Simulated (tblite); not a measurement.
**Run report: C₃H₈ClGa, geometry relaxation**

C₃H₈ClGa, computed with GFN2-xTB geometry optimisation, gas phase (tblite 0.8.0).

It belongs to a series of runs on one base structure; here: H on C replaced by CH3.

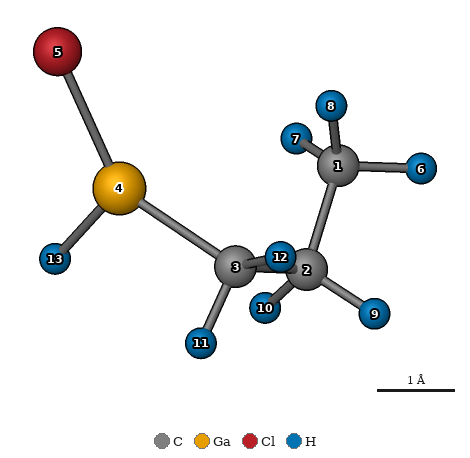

Fig. 1: The structure as given in the input (ball-and-stick view, seen at a tilt; atoms are numbered from 1 in the order of the input). Sticks mark near contacts. Bond lengths as drawn: Cl–Ga 2.05 Å, C–C 1.50 to 1.52 Å, C–Ga 1.93 Å, C–H 1.10 to 1.14 Å and Ga–H 1.62 Å.

Input file
```
{"job": {"kind": "relax", "xc": "GFN2-xTB", "basis": "xTB"}, "charge": 0, "multiplicity": 1}
C     -1.170200     0.742400     0.576200
C     -0.811200    -0.598400     0.002900
C      0.347300    -0.547000    -0.980300
Ga     1.817500     0.198900     0.013800
Cl     2.912900     1.925400    -0.142500
H     -2.294200     0.812700     0.662600
H     -0.784000     0.919600     1.604600
H     -0.838800     1.592500    -0.059300
H     -1.679700    -1.021600    -0.521800
H     -0.512900    -1.263300     0.881500
H      0.696700    -1.588100    -1.095900
H     -0.017300    -0.236300    -2.008300
H      2.329400    -0.936300     1.048700
```

The first line tells a small driver script what to run in tblite; the rest is the geometry in Å.

Launched with:
```bash
OMP_NUM_THREADS=1 python <driver script> task.json out
```

Log
```
step      E/eV     max force
  0    -442.93507    2.016
  1    -443.08248    0.655
  2    -443.11774    0.469
  3    -443.15456    0.457
  4    -443.18277    0.418
  5    -443.20709    0.382
  6    -443.22719    0.346
  7    -443.24202    0.263
  8    -443.25452    0.307
  9    -443.26751    0.306
 10    -443.28228    0.394
 11    -443.29718    0.401
 12    -443.31114    0.327
 13    -443.32489    0.426
 14    -443.33704    0.337
 15    -443.34522    0.240
 16    -443.35013    0.206
 17    -443.35463    0.197
 18    -443.36096    0.255
 19    -443.36856    0.264
 20    -443.37549    0.229
 21    -443.38017    0.191
 22    -443.38425    0.179
 23    -443.38939    0.220
 24    -443.39577    0.332
 25    -443.40341    0.350
 26    -443.41126    0.237
 27    -443.41783    0.171
 28    -443.42243    0.144
 29    -443.42583    0.157
 30    -443.42827    0.118
 31    -443.43065    0.134
 32    -443.43283    0.119
 33    -443.43480    0.097
 34    -443.43600    0.097
 35    -443.43799    0.094
 36    -443.43985    0.120
 37    -443.44165    0.117
 38    -443.44319    0.092
 39    -443.44471    0.121
 40    -443.44614    0.122
 41    -443.44731    0.100
 42    -443.44816    0.066
 43    -443.44884    0.067
 44    -443.44938    0.060
 45    -443.44975    0.048
 46    -443.44998    0.050
 47    -443.45015    0.037
 48    -443.45029    0.029
 49    -443.45041    0.027
 50    -443.45052    0.036
 51    -443.45063    0.036
 52    -443.45072    0.023
 53    -443.45080    0.021
 54    -443.45088    0.023
 55    -443.45096    0.028
 56    -443.45107    0.034
 57    -443.45121    0.030
 58    -443.45136    0.028
 59    -443.45148    0.023
 60    -443.45157    0.021
 61    -443.45167    0.026
 62    -443.45183    0.039
 63    -443.45207    0.049
 64    -443.45236    0.045
 65    -443.45268    0.058
 66    -443.45305    0.061
 67    -443.45358    0.062
 68    -443.45435    0.090
 69    -443.45528    0.101
 70    -443.45623    0.081
 71    -443.45696    0.056
 72    -443.45743    0.053
 73    -443.45785    0.067
 74    -443.45826    0.054
 75    -443.45861    0.032
 76    -443.45884    0.028
 77    -443.45892    0.028
 78    -443.45909    0.025
 79    -443.45922    0.030
 80    -443.45935    0.031
 81    -443.45948    0.025
 82    -443.45963    0.031
 83    -443.45980    0.033
 84    -443.45997    0.035
 85    -443.46014    0.039
 86    -443.46036    0.048
 87    -443.46071    0.061
 88    -443.46127    0.074
 89    -443.46204    0.086
 90    -443.46291    0.085
 91    -443.46373    0.067
 92    -443.46378    0.109
 93    -443.46418    0.073
 94    -443.46477    0.038
 95    -443.46500    0.037
 96    -443.46532    0.045
 97    -443.46552    0.023
 98    -443.46563    0.014
 99    -443.46567    0.009
```

Trajectory as extended XYZ (Å, eV, eV/Å), 8 of the 100 frames kept, from step=0 to step=99
```
13
Properties=species:S:1:pos:R:3:forces:R:3 step=0 energy=-442.93507
C    -1.1702    0.7424    0.5762   -1.3930   1.3710   0.4950
C    -0.8112   -0.5984    0.0029    0.0160  -1.1270   0.7140
C     0.3473   -0.5470   -0.9803   -0.9460  -0.6500  -1.6230
Ga    1.8175    0.1989    0.0138    1.1160   0.0580   0.7130
Cl    2.9129    1.9254   -0.1425    0.2460   0.4320   0.0160
H    -2.2942    0.8127    0.6626    1.0470   0.1160  -0.0160
H    -0.7840    0.9196    1.6046    0.0640  -0.2040  -0.5830
H    -0.8388    1.5925   -0.0593   -0.1470  -0.4980   0.2170
H    -1.6797   -1.0216   -0.5218    0.1280  -0.1340   0.3600
H    -0.5129   -1.2633    0.8815   -0.4610   0.4080  -1.0490
H     0.6967   -1.5881   -1.0959   -0.1250  -0.0870  -0.2550
H    -0.0173   -0.2363   -2.0083    0.4550   0.0240   1.0160
H     2.3294   -0.9363    1.0487    0.0000   0.2900  -0.0040
13
Properties=species:S:1:pos:R:3:forces:R:3 step=14 energy=-443.33704
C    -1.1971    0.7314    0.5465   -0.0560   0.1170   0.0380
C    -0.8871   -0.6591    0.0149    0.1000  -0.1410  -0.1190
C     0.2928   -0.6296   -0.9553    0.3300   0.0160  -0.0640
Ga    1.9393    0.1372    0.0271   -0.0660   0.1100   0.0370
Cl    2.9532    1.9749   -0.1156   -0.1180  -0.1170  -0.1020
H    -2.2588    0.8710    0.7297   -0.0390  -0.0350   0.0890
H    -0.6608    0.8955    1.4839    0.0790   0.1070   0.0140
H    -0.8778    1.4862   -0.1725   -0.0190   0.0790  -0.0240
H    -1.7460   -1.0807   -0.5051   -0.1930   0.0050  -0.0540
H    -0.6543   -1.3235    0.8542   -0.0230  -0.0340  -0.0640
H     0.5042   -1.6539   -1.2900    0.0120   0.0850  -0.0410
H     0.0732   -0.0193   -1.8462   -0.0950  -0.0980   0.1480
H     2.5151   -0.7297    1.2109    0.0890  -0.0950   0.1420
13
Properties=species:S:1:pos:R:3:forces:R:3 step=28 energy=-443.42243
C    -1.1874    0.7235    0.5457   -0.0010  -0.0120  -0.0320
C    -0.9167   -0.6624   -0.0304   -0.0400   0.0260  -0.0130
C     0.3419   -0.6291   -0.9059   -0.0840  -0.0520   0.0390
Ga    1.9424    0.0685    0.1738   -0.0130  -0.0900   0.0250
Cl    2.7801    1.9100   -0.3264    0.0830   0.0750   0.0120
H    -2.2034    0.8149    0.9280    0.0960  -0.0580   0.0900
H    -0.4744    0.9364    1.3580   -0.0800   0.0190  -0.1000
H    -1.0523    1.4695   -0.2395   -0.0010   0.0560   0.0710
H    -1.7839   -0.9856   -0.6164    0.0800   0.0250  -0.0920
H    -0.7978   -1.3833    0.7857    0.0340   0.0160  -0.0450
H     0.5336   -1.6156   -1.3400   -0.0390  -0.0350   0.0310
H     0.1928    0.0704   -1.7445    0.0140  -0.0610   0.0870
H     2.6208   -0.7166    1.3941   -0.0500   0.0900  -0.0720
13
Properties=species:S:1:pos:R:3:forces:R:3 step=42 energy=-443.44816
C    -1.1921    0.7190    0.5567   -0.0060   0.0080  -0.0080
C    -0.9352   -0.6432   -0.0695   -0.0390  -0.0060  -0.0040
C     0.3577   -0.6554   -0.8875   -0.0360   0.0040   0.0310
Ga    1.9521    0.0669    0.1836    0.0380   0.0310   0.0160
Cl    2.8126    1.8983   -0.3615    0.0080  -0.0490   0.0210
H    -2.1418    0.7368    1.0854   -0.0170  -0.0090   0.0320
H    -0.3918    0.9540    1.2722    0.0190  -0.0010   0.0220
H    -1.2030    1.5000   -0.2021    0.0190   0.0100  -0.0480
H    -1.7694   -0.9066   -0.7261   -0.0500   0.0090  -0.0030
H    -0.8948   -1.3948    0.7240    0.0550  -0.0300  -0.0200
H     0.5244   -1.6590   -1.2916    0.0340  -0.0030   0.0070
H     0.2550    0.0272   -1.7428   -0.0070   0.0050  -0.0230
H     2.6219   -0.6427    1.4417   -0.0180   0.0310  -0.0220
13
Properties=species:S:1:pos:R:3:forces:R:3 step=57 energy=-443.45121
C    -1.1928    0.7146    0.5606    0.0060  -0.0200  -0.0060
C    -0.9435   -0.6467   -0.0721    0.0230  -0.0020  -0.0130
C     0.3492   -0.6473   -0.8910    0.0070  -0.0090  -0.0150
Ga    1.9414    0.0882    0.1826   -0.0100  -0.0120  -0.0250
Cl    2.8611    1.8871   -0.3552    0.0100   0.0050  -0.0090
H    -2.1352    0.7362    1.1018   -0.0280  -0.0050   0.0090
H    -0.3832    0.9457    1.2679    0.0100   0.0050   0.0150
H    -1.2050    1.4928   -0.2022   -0.0010   0.0090  -0.0050
H    -1.7836   -0.9053   -0.7244   -0.0050   0.0040   0.0070
H    -0.8877   -1.4084    0.7112    0.0040   0.0130   0.0020
H     0.5397   -1.6539   -1.2792    0.0000   0.0040   0.0030
H     0.2400    0.0179   -1.7599   -0.0050   0.0080   0.0140
H     2.5952   -0.6202    1.4423   -0.0110   0.0000   0.0230
13
Properties=species:S:1:pos:R:3:forces:R:3 step=71 energy=-443.45696
C    -1.1814    0.6855    0.5842   -0.0290  -0.0020   0.0150
C    -0.9213   -0.6614   -0.0727   -0.0170  -0.0050  -0.0110
C     0.3462   -0.6133   -0.9249   -0.0150  -0.0160  -0.0320
Ga    1.9278    0.1127    0.1624   -0.0170   0.0260   0.0290
Cl    3.0449    1.7654   -0.4663    0.0070  -0.0310  -0.0050
H    -2.1114    0.6773    1.1468   -0.0150   0.0100   0.0370
H    -0.3575    0.9273    1.2724   -0.0240   0.0080  -0.0010
H    -1.2355    1.4711   -0.1705    0.0120  -0.0040   0.0160
H    -1.7774   -0.9267   -0.7008    0.0040  -0.0130  -0.0250
H    -0.8270   -1.4371    0.6931    0.0240   0.0420   0.0290
H     0.5414   -1.6015   -1.3516    0.0260  -0.0420  -0.0220
H     0.2003    0.0753   -1.7681    0.0240   0.0270  -0.0220
H     2.3465   -0.4742    1.5781    0.0200  -0.0010  -0.0090
13
Properties=species:S:1:pos:R:3:forces:R:3 step=85 energy=-443.46014
C    -1.1929    0.6703    0.5962   -0.0070  -0.0110   0.0030
C    -0.9144   -0.6643   -0.0797    0.0040  -0.0030   0.0030
C     0.3423   -0.5880   -0.9460    0.0080   0.0020   0.0100
Ga    1.9112    0.1340    0.1661   -0.0050  -0.0140  -0.0180
Cl    3.1715    1.6488   -0.5268    0.0200   0.0040  -0.0090
H    -2.1101    0.6327    1.1788   -0.0160   0.0180   0.0160
H    -0.3603    0.9153    1.2721   -0.0210   0.0290   0.0160
H    -1.2747    1.4686   -0.1417   -0.0110  -0.0140  -0.0090
H    -1.7740   -0.9534   -0.6926    0.0130   0.0030  -0.0080
H    -0.7815   -1.4315    0.6888   -0.0070  -0.0110   0.0010
H     0.5504   -1.5684   -1.3879    0.0120   0.0030  -0.0070
H     0.1915    0.1130   -1.7788    0.0030   0.0060   0.0010
H     2.2368   -0.3766    1.6339    0.0090  -0.0120   0.0000
13
Properties=species:S:1:pos:R:3:forces:R:3 step=99 energy=-443.46567
C    -1.2660    0.6470    0.6099   -0.0020   0.0000   0.0010
C    -0.9051   -0.6649   -0.0719    0.0040  -0.0040   0.0020
C     0.3469   -0.5131   -0.9339   -0.0010  -0.0030  -0.0070
Ga    1.9511    0.1457    0.1651   -0.0030  -0.0020   0.0000
Cl    3.4273    1.3780   -0.6555    0.0010   0.0000   0.0050
H    -2.1660    0.5441    1.2118   -0.0010  -0.0040   0.0050
H    -0.4426    0.9599    1.2668    0.0040   0.0040  -0.0050
H    -1.4281    1.4308   -0.1290   -0.0020   0.0060  -0.0070
H    -1.7422   -0.9977   -0.6936    0.0000   0.0000   0.0090
H    -0.7323   -1.4302    0.6910   -0.0030   0.0000   0.0030
H     0.5781   -1.4637   -1.4294    0.0050   0.0040  -0.0040
H     0.1796    0.2244   -1.7314    0.0030   0.0000   0.0050
H     2.1949   -0.2600    1.6825   -0.0040  -0.0010  -0.0060
```

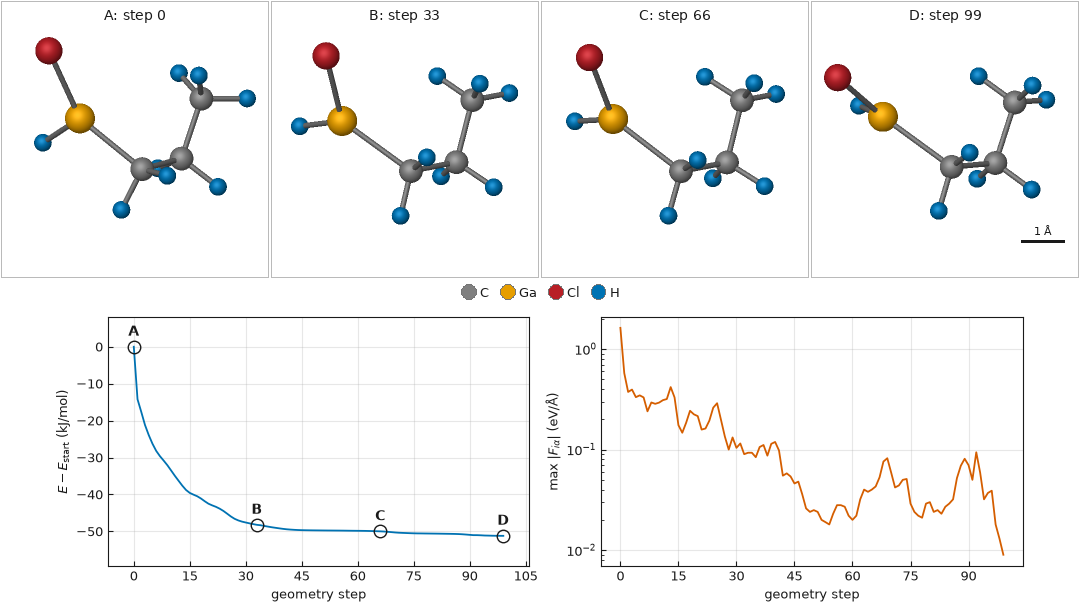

Fig. 2: Frames of the relaxation (ball-and-stick view, seen at a tilt) above the curves, on which the letters mark them (steps are counted from 0).

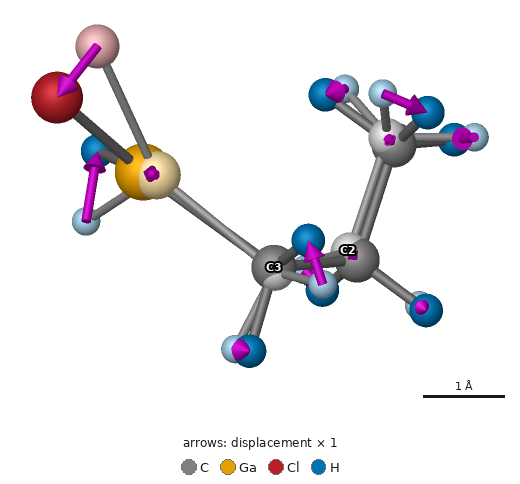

Fig. 3: Start (faint) and end (solid) with the displacements as pink arrows, at true length (ball-and-stick view, seen at a tilt). The two geometries are laid on each other by the best rigid fit. After 99 geometry steps the energy has fallen by 51.2 kJ/mol. Largest force component: 1.6 eV/Å at the start, 0.009 eV/Å at the end. H13 moves most after the best rigid fit: 0.96 Å. Largest moves by element: H 0.96 Å, Cl 0.89 Å, Ga 0.22 Å, C 0.15 Å. Among the contacts that change: C3–Ga4 1.925 → 2.053 Å, C2–H10 1.141 → 1.094 Å, C1–H6 1.130 → 1.088 Å, Ga4–Cl5 2.051 → 2.091 Å. Among the angles that change: Ga4–C3–H12 127.4° → 107.0°, C3–Ga4–H13 107.4° → 123.3°, C3–Ga4–Cl5 134.0° → 122.1°. (Atoms are counted from 1 in the order of the input.)

Summary

| quantity | value |
| --- | --- |
| outcome | converged |
| total energy | −443.4657 eV |
| hardware | 1 CPU thread, shared host |
| wall time | 0.91 s |
| peak memory | 0.18 GiB |

Hardware: one thread of Arm Neoverse N1. The machine was shared with other jobs.
